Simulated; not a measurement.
Ligand exchange: C3H8BCl + C4H10S → C3H9BS + C4H9Cl

Species: C3H8BCl `CC(C)BCl`, singlet; C4H10S `CCCCS`, singlet; C3H9BS `CC(C)BS`, singlet; C4H9Cl (1-chlorobutane) `CCCCCl`, singlet. The partners trade Cl for SH: B–Cl and C–SH bonds give way to B–SH and C–Cl.

Shapes, held fixed at every level: PBE0-D4/def2-TZVP. Flexible molecules stand in one conformer, not always the lowest. Programs: an electronic-structure code. The zero-point and thermal change to 298 K, harmonic and unscaled (PBE0-D4/def2-TZVP), is +1.7 kJ/mol.

```tsv
level	kind	ΔH(298 K) (kJ/mol)	less CCSD(T)/CBS estimate
HF/def2-SVP	Hartree–Fock	+22.2	+8.3
HF/def2-TZVPP	Hartree–Fock	+19.2	+5.3
PBE-D4/def2-TZVPP	GGA	+8.0	-5.9
MP2/def2-SVP	perturbation theory	+18.2	+4.3
MP2/def2-TZVPP	perturbation theory	+15.0	+1.1
CCSD(T)/def2-TZVPP	coupled cluster or CI	+13.2	-0.7
CCSD/def2-TZVPP	coupled cluster or CI	+14.9	+1.0
CCSD(T)/CBS estimate	coupled cluster or CI	+13.9	0.0
```

The highest level, CCSD(T)/CBS estimate, gives ΔH(298 K) = +13.9 kJ/mol; the levels span +8.0 to +22.2. The column of differences is taken from that level and isn't an error. No measured value is set beside it here. The CBS estimate extrapolates MP2 from def2-TZVPP and def2-QZVPP and adds CCSD(T) − MP2 in the triple-zeta set, cores frozen.

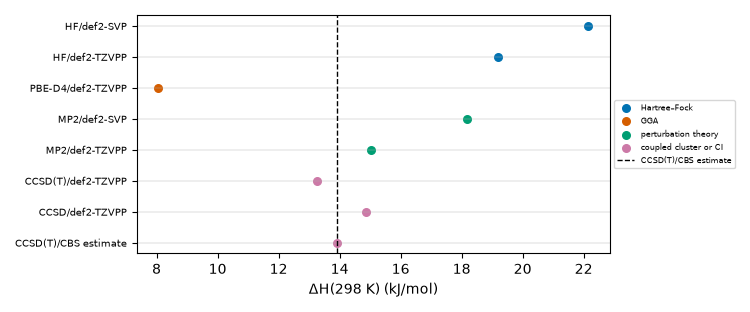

The values of the table, level by level.

Cost: 16 of the runs behind this (inputs of 13 to 15 atoms) took 1.6 s to 18 min of wall time each (median 65 s), on 4 threads of Arm Neoverse V1 or Intel Xeon 6975P-C. For example: PBE-D4/def2-TZVPP single point (4 runs), 1.6 to 3.8 s each; CCSD(T)/def2-TZVPP single point (4 runs), 2.3 to 18 min each. Each time covers all that its run computed. The hosts were shared, so the times are rough. The program was a development build.
